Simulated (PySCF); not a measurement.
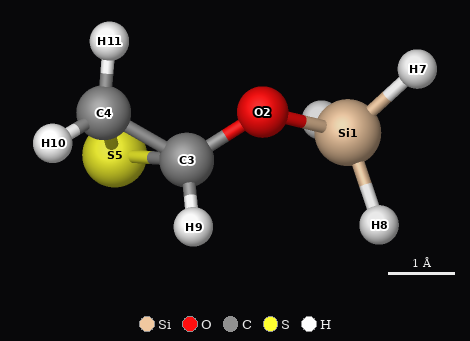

The structure as given in the input (ball-and-stick view, seen at a tilt; atoms are numbered from 1 in the order of the input).

**What a change does: excited-state calculation on C2H6OSSi**

System: C2H6OSSi.
Method of run A: TDDFT LDA/def2-SVPD, vertical, gas phase, core orbitals frozen in the response (PySCF 2.14.0).

The geometry comes from this level: PBE0-D3(BJ)/def2-SVP. Text and figures count atoms from 1; the logs count them from 0 in places.

### Input, run A
```
{"job": {"kind": "uv", "xc": "LDA", "basis": "def2-SVPD", "ip": true}, "charge": 0, "multiplicity": 1}
Si     2.028832     0.152502    -0.358424
O      0.443089     0.015241     0.186259
C     -0.456509    -0.859663    -0.357150
C     -1.853796    -0.413005    -0.471024
S     -1.029840    -0.609177    -2.078457
H      2.057667     0.606826    -1.777438
H      2.667700     1.150062     0.538317
H      2.718618    -1.169558    -0.244680
H     -0.266507    -1.915059    -0.114407
H     -2.659253    -1.122820    -0.254791
H     -2.046534     0.620723    -0.165720
```

The first line tells a small driver script what to run in PySCF; the rest is the geometry in Å.

Command:
```bash
OMP_NUM_THREADS=1 python <driver script> task.json out
```

Hardware: 1 CPU thread, shared host.

### Output (run A)
```
coarse grid: 10232 points
cycle   1  E = -838.4119534075  dE =  4.680e-01  |g| = 6.640e-01  |ddm| = 4.667e+00
cycle   2  E = -837.9591995229  dE =  4.528e-01  |g| = 1.634e+00  |ddm| = 2.360e+00
cycle   3  E = -838.4888617708  dE = -5.297e-01  |g| = 1.992e-01  |ddm| = 1.804e+00
cycle   4  E = -838.4972170789  dE = -8.355e-03  |g| = 1.082e-01  |ddm| = 4.601e-01
cycle   5  E = -838.5002771849  dE = -3.060e-03  |g| = 3.732e-02  |ddm| = 1.988e-01
cycle   6  E = -838.5006049464  dE = -3.278e-04  |g| = 1.034e-02  |ddm| = 6.829e-02
cycle   7  E = -838.5006323441  dE = -2.740e-05  |g| = 3.441e-03  |ddm| = 2.612e-02
cycle   8  E = -838.5006357764  dE = -3.432e-06  |g| = 7.575e-04  |ddm| = 6.545e-03
final grid: 89528 points
cycle   9  E = -838.6138018620  dE = -2.490e-05  |g| = 1.899e-03  |ddm| = 8.156e-02
cycle  10  E = -838.6138011050  dE =  7.569e-07  |g| = 2.603e-03  |ddm| = 8.300e-03
cycle  11  E = -838.6138028007  dE = -1.696e-06  |g| = 6.001e-04  |ddm| = 4.663e-03
cycle  12  E = -838.6138028597  dE = -5.899e-08  |g| = 2.799e-04  |ddm| = 9.255e-04
cycle  13  E = -838.6138028749  dE = -1.518e-08  |g| = 5.504e-05  |ddm| = 4.363e-04
cycle  14  E = -838.6138028755  dE = -5.780e-10  |g| = 3.451e-05  |ddm| = 1.562e-04
cycle  15  E = -838.6138028758  dE = -3.492e-10  |g| = 5.230e-06  |ddm| = 5.630e-05
converged SCF energy = -838.6138028758

Static polarisability (au): isotropic 78.411, principal 67.283 76.275 91.674

Singlet excitations
state   eV       nm        f      main configurations
  1   4.6098    269.0   0.00827   H->L 0.95
  2   4.9010    253.0   0.01019   H->L+1 0.95
  3   5.6331    220.1   0.01364   H->L+2 0.70, H->L+3 0.29
  4   5.8197    213.0   0.00314   H->L+3 0.70, H->L+2 0.26
  5   6.0403    205.3   0.01108   H->L+4 0.77, H-1->L 0.16
  6   6.0562    204.7   0.00749   H->L+5 0.42, H-1->L 0.35, H-1->L+1 0.10
  7   6.0912    203.5   0.01820   H->L+5 0.57, H-1->L 0.20, H->L+4 0.11
  8   6.3063    196.6   0.01178   H-1->L+1 0.52, H-2->L 0.34
  9   6.3474    195.3   0.01304   H->L+6 0.96
 10   6.4991    190.8   0.01793   H->L+7 0.45, H-2->L 0.35

Triplet excitations (Tamm-Dancoff, eV): 4.3398 4.7263 5.2548 5.5947
Vertical ionisation energy (delta-SCF) = 9.0602 eV
Vertical electron affinity (delta-SCF) = -0.9232 eV
```

For run B the input was changed thus:
```diff
-"xc": "LDA"
+"xc": "LC-wPBE"
```

Predict how the results change.

The total energies belong to different methods, so their difference says nothing on which is more stable or more accurate. The HOMO goes from −5.70 to −9.58 eV. The LUMO goes from −1.22 to 1.95 eV. The dipole moment goes from 1.21 to 1.28 D. The lowest excitation goes from 4.61 to 5.04 eV. The strongest computed line goes from 6.09 to 7.44 eV (the strongest in each run, whichever transition that is). The functional changes from LDA to LC-wPBE. Exact exchange removes part of the self-interaction error of semilocal functionals, which pushes filled and empty levels apart. The SCF takes 14 iterations against 15.

### Output (run B)
```
coarse grid: 10232 points
cycle   1  E = -841.8725606381  dE =  6.767e-01  |g| = 6.815e-01  |ddm| = 4.271e+00
cycle   2  E = -841.8829729029  dE = -1.041e-02  |g| = 7.258e-01  |ddm| = 1.939e+00
cycle   3  E = -841.9810764280  dE = -9.810e-02  |g| = 5.594e-02  |ddm| = 7.638e-01
cycle   4  E = -841.9818560200  dE = -7.796e-04  |g| = 3.317e-02  |ddm| = 1.931e-01
cycle   5  E = -841.9821651603  dE = -3.091e-04  |g| = 9.665e-03  |ddm| = 9.093e-02
cycle   6  E = -841.9821960293  dE = -3.087e-05  |g| = 1.873e-03  |ddm| = 3.657e-02
cycle   7  E = -841.9822018385  dE = -5.809e-06  |g| = 7.241e-04  |ddm| = 1.420e-02
final grid: 89528 points
cycle   8  E = -842.1098600450  dE = -2.368e-05  |g| = 4.534e-03  |ddm| = 4.773e-02
cycle   9  E = -842.1098610792  dE = -1.034e-06  |g| = 4.115e-03  |ddm| = 1.381e-02
cycle  10  E = -842.1098652239  dE = -4.145e-06  |g| = 2.889e-04  |ddm| = 5.895e-03
cycle  11  E = -842.1098652600  dE = -3.611e-08  |g| = 1.485e-04  |ddm| = 1.144e-03
cycle  12  E = -842.1098652681  dE = -8.083e-09  |g| = 7.154e-05  |ddm| = 4.490e-04
cycle  13  E = -842.1098652699  dE = -1.792e-09  |g| = 1.819e-05  |ddm| = 2.266e-04
cycle  14  E = -842.1098652701  dE = -2.090e-10  |g| = 6.326e-06  |ddm| = 1.107e-04
converged SCF energy = -842.1098652701

Static polarisability (au): isotropic 71.496, principal 62.073 70.885 81.530

Singlet excitations
state   eV       nm        f      main configurations
  1   5.0354    246.2   0.00020   H->L 0.72, H->L+5 0.17
  2   6.6933    185.2   0.01245   H->L+3 0.41, H->L+1 0.24, H->L+2 0.13
  3   7.2926    170.0   0.02352   H->L+2 0.40, H-1->L 0.15, H->L+4 0.15
  4   7.4373    166.7   0.12448   H-1->L 0.57, H->L+4 0.08
  5   7.8229    158.5   0.00274   H-1->L+1 0.31, H-1->L+2 0.18, H-2->L 0.12
  6   7.8463    158.0   0.03148   H->L+5 0.59, H->L 0.13, H->L+4 0.12
  7   7.9858    155.3   0.03915   H-2->L 0.52, H-2->L+5 0.11
  8   8.0229    154.5   0.00811   H->L+4 0.42
  9   8.2730    149.9   0.04540   H-1->L+3 0.17
 10   8.3647    148.2   0.10616   H-1->L+3 0.21, H->L+1 0.13, H->L+8 0.12

Triplet excitations (Tamm-Dancoff, eV): 4.5527 5.8233 5.8783 6.6356
Vertical ionisation energy (delta-SCF) = 9.1420 eV
```

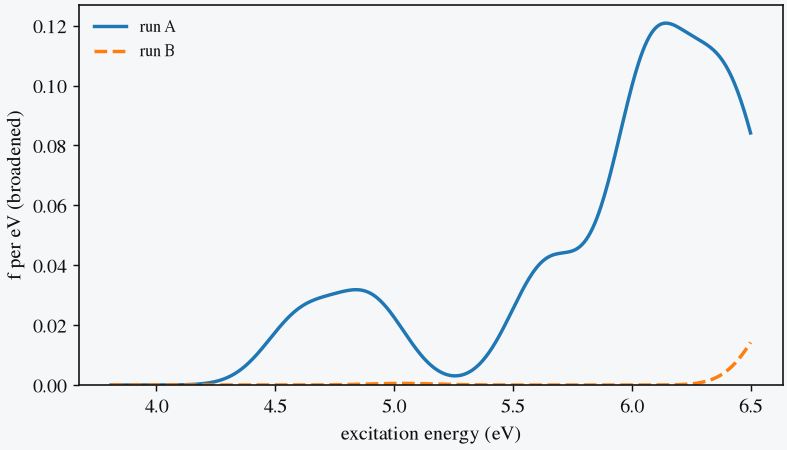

Absorption of the two runs from their computed states, each broadened by a Gaussian of 0.35 eV full width; the range ends where the shorter list of states ends.

### The two runs side by side

```csv
quantity,run A,run B
outcome,converged,converged
total energy (hartree),−838.613803,−842.109865
HOMO (eV),−5.70,−9.58
LUMO (eV),−1.22,1.95
dipole moment (D),1.21,1.28
lowest excitation (eV),4.61,5.04
SCF iterations,15,14
strongest computed line (eV),6.09,7.44
basis functions,162,162
wall time (shared host),40 s,44 s
```

Hardware for the timed runs behind this: one thread of Arm Neoverse V2. The machines were shared with other jobs.
